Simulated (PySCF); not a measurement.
## A study: C₃H₅N, SMILES `CC1C=N1`

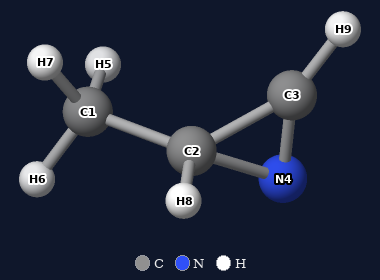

The molecule, with its atoms numbered as below. No frequency check shows the geometry to be a minimum.

Cartesian coordinates (Å):

```
C1       1.4664    0.0724    0.1963
C2       0.1319   -0.0622   -0.4920
C3      -1.0696    0.5480    0.0464
N4      -1.0145   -0.6874    0.2487
H5       1.3288    0.2578    1.2594
H6       2.0469   -0.8403    0.0767
H7       2.0297    0.8986   -0.2357
H8       0.1782   -0.2749   -1.5558
H9      -1.6539    1.4209    0.2106
```

### 1. Excited states

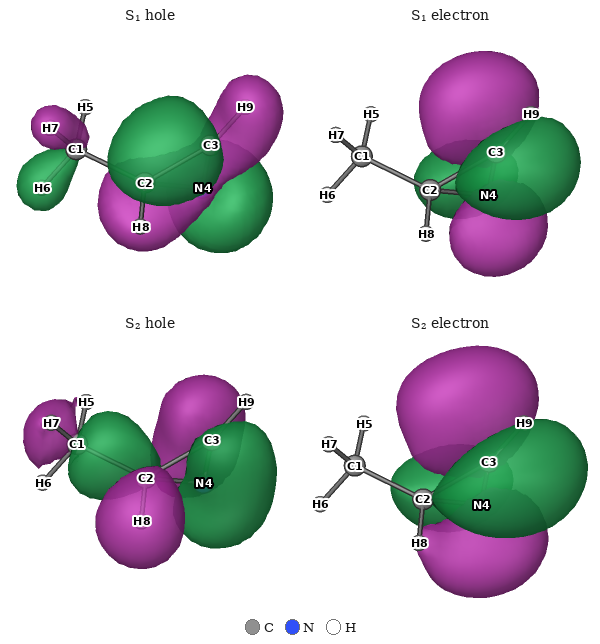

Leading natural transition orbitals (full linear response singlet states).

Method: BHandHLYP/def2-SVPD; geometry: GFN2-xTB; program: PySCF.

Question: Describe these excited states.

Answer: By state:
- S₁: 5.02 eV (247 nm), f = 0.000 (very weak); the leading pair carries 100 %; hole on N4 (40 %), C2 (28 %) and C3 (19 %), electron on C3 (43 %), N4 (38 %) and H9 (9 %); their centroids lie 0.5 Å apart.
- S₂: 7.11 eV (174 nm), f = 0.048; the leading pair carries 92 %; hole on N4 (35 %), C3 (24 %) and C2 (17 %), electron on C3 (40 %), N4 (34 %) and H9 (10 %); their centroids lie 0.6 Å apart.

### 2. Removing or adding an electron

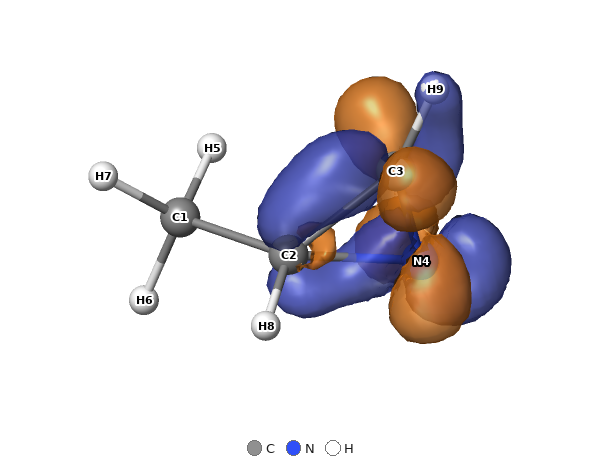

Dual descriptor f⁺ − f⁻ at ±0.08 e/Å³ (orange positive, blue negative).

Computed with PySCF, r2SCAN/def2-SVP, geometry: GFN2-xTB.

Question: Which atoms come out as electrophilic, and which as nucleophilic?

Answer: Electrophilic (positive): C3 (+0.12). Nucleophilic (negative): C2 (−0.07). f⁻ (Hirshfeld-condensed) is largest on N4 (0.26), C3 (0.18) and C2 (0.16); the vertical ionisation energy is 9.76 eV. f⁺ (Hirshfeld-condensed) is largest on C3 (0.30) and N4 (0.26); the vertical electron affinity is −2.06 eV (the stability of the anion's solution wasn't checked; negative, but this basis has no diffuse functions, so it doesn't show that the anion is unbound).

### 3. Localised orbitals

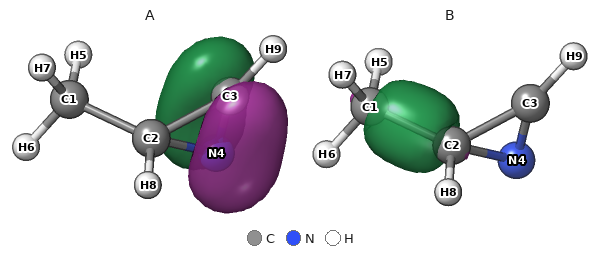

Intrinsic bond orbitals (IBO), occupied; each surface holds about 70 % of the orbital's density. Energies are diagonal elements of the Fock matrix.

Computed with PySCF, PBE/def2-TZVP, geometry: GFN2-xTB.

Question: Identify each orbital.

Answer: By panel:
- A: π bond N4–C3 (N4 53 %, C3 44 %; −8.6 eV)
- B: σ bond C2–C1 (C2 50 %, C1 50 %; −13.3 eV)

Run times: 3 timed runs behind this (inputs of 9 atoms) needed 28 s to 11 min of wall time each, on one thread of Arm Neoverse V1. The hosts were shared with other jobs.
